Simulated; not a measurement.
**CH$_{5}$BGeO: density, localisation and related maps**

The calculation's input:

```
crystal:
  periodic: [false, false, false]
  atoms:
    - {symbol: B, position_ang: [-0.634436, 1.749968, -0.085648]}
    - {symbol: Ge, position_ang: [0.638202, 0.246893, 0.267830]}
    - {symbol: C, position_ang: [0.090428, -1.548280, -0.252112]}
    - {symbol: O, position_ang: [-0.172730, -1.226011, 1.067998]}
    - {symbol: H, position_ang: [-1.799308, 1.498952, -0.089240]}
    - {symbol: H, position_ang: [-0.242896, 2.843279, -0.355123]}
    - {symbol: H, position_ang: [2.084107, 0.316070, 0.759819]}
    - {symbol: H, position_ang: [-0.775232, -1.667730, -0.904465]}
    - {symbol: H, position_ang: [0.900265, -2.259440, -0.426259]}
basis:
  gaussian: {orbitals: def2-TZVPP}
hamiltonian: {xc: pbe0, dispersion: d4}
output: {orbitals: {seedname: orbitals}}
```

Run with:

```sh
dft run in.yaml --threads 2 --pin off --events-out ev --progress --plain --max-ram 4352MiB
```

Geometry: PBE0-D4/def2-TZVP.

Level of theory: RKS PBE0-D4/def2-TZVPP.

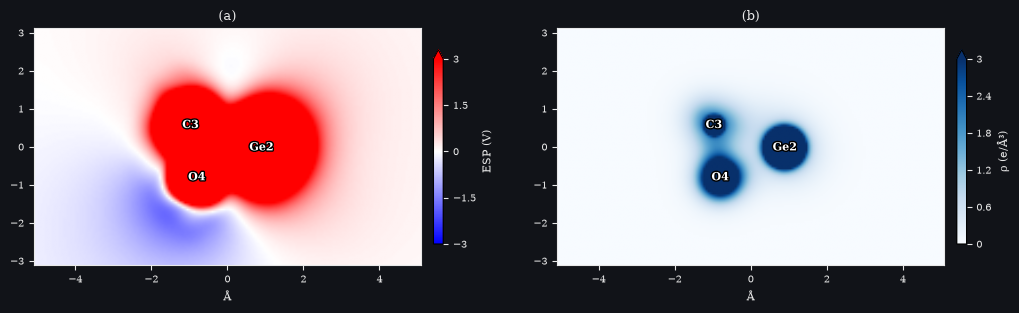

Figure 1. (a) molecular electrostatic potential; (b) total electron density on the plane of atoms C3, Ge2 and O4.

**Describe what can be read from this map.**

Atoms in the plane: Ge, C and O. C–O (1.38 Å): ρ at the midpoint is about 2.2 e/Å³, with its minimum of 1.9 e/Å³ about 0.5 Å from C. Ge–O (1.86 Å): ρ is about 0.81 e/Å³ halfway. C–Ge (1.95 Å): the density is about 0.76 e/Å³ at the midpoint. In this plane, outside the dense part of the molecule, the potential is most negative (−1.8 V) near O4.

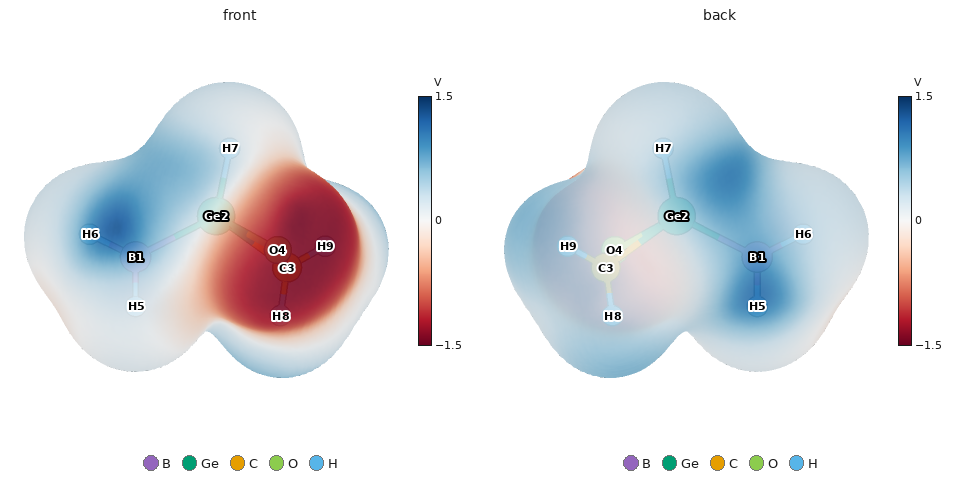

Figure 2. The molecular electrostatic potential painted on the density surface at 0.001 e/bohr³, seen from the front and from behind; the colour scale runs from red (negative) to blue (positive).

**Which sites attract a positive test charge, and which a negative one?**

A positive charge is drawn to the negative regions and a negative charge to the positive ones. The most negative region (about −1.4 V) lies over O4, the most positive (about +1.2 V) over B1. O4 is a likely acceptor of a hydrogen bond.

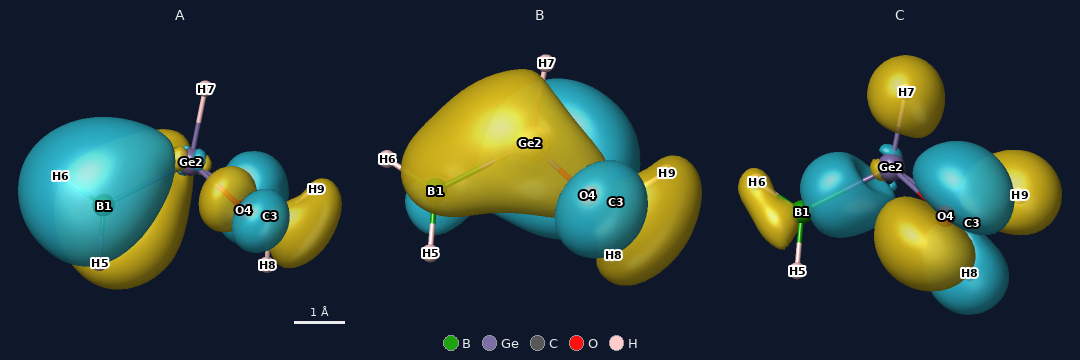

Figure 3. Three frontier orbitals at ±0.08 Å⁻³ᐟ² (yellow and cyan are the two phases), in no order.

**Which picture is the HOMO−1, the HOMO and the LUMO?**

C is the HOMO−1 (−7.85 eV). By Hirshfeld shares it lies mainly on O4 (about 60 %), C3 (about 10 %) and Ge2 (about 10 %). B is the HOMO (−7.00 eV). Its weight (Hirshfeld) is mainly on Ge2 (about 35 %), C3 (about 25 %), O4 (about 25 %) and B1 (about 10 %). A is the LUMO (−2.78 eV). It lies mainly on B1 (about 50 %), Ge2 (about 15 %), C3 (about 10 %) and O4 (about 5 %).

**What is the HOMO–LUMO gap?**

4.22 eV between the orbital energies.

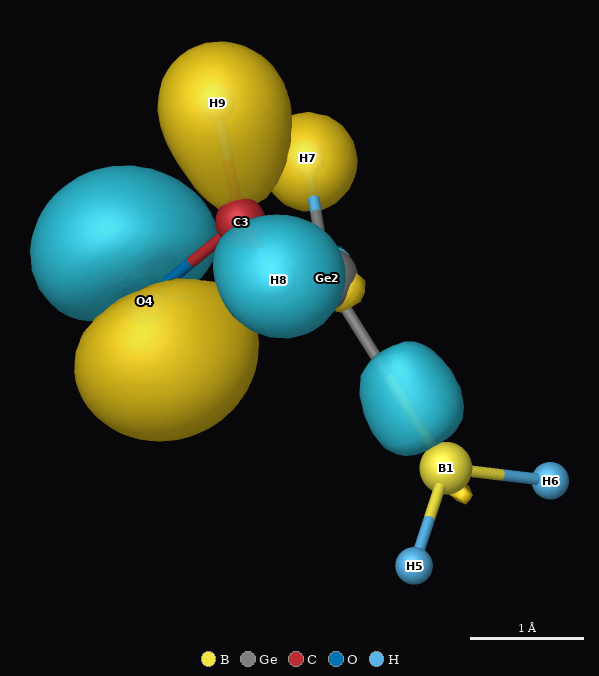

Figure 4. The HOMO−1 at ±0.15 Å⁻³ᐟ² (yellow and cyan are the two phases), seen at an oblique angle.

**Where does this orbital lie, and at what energy?**

By Hirshfeld shares it lies mainly on O4 (about 60 %), C3 (about 10 %) and Ge2 (about 10 %). Its energy is −7.85 eV.

Time and hardware: the PBE0-D4/def2-TZVPP single point behind this (9 atoms in its input) needed 4.2 s of wall time on 2 threads of Arm Neoverse V1. The host was shared with other jobs. The program was a development build.
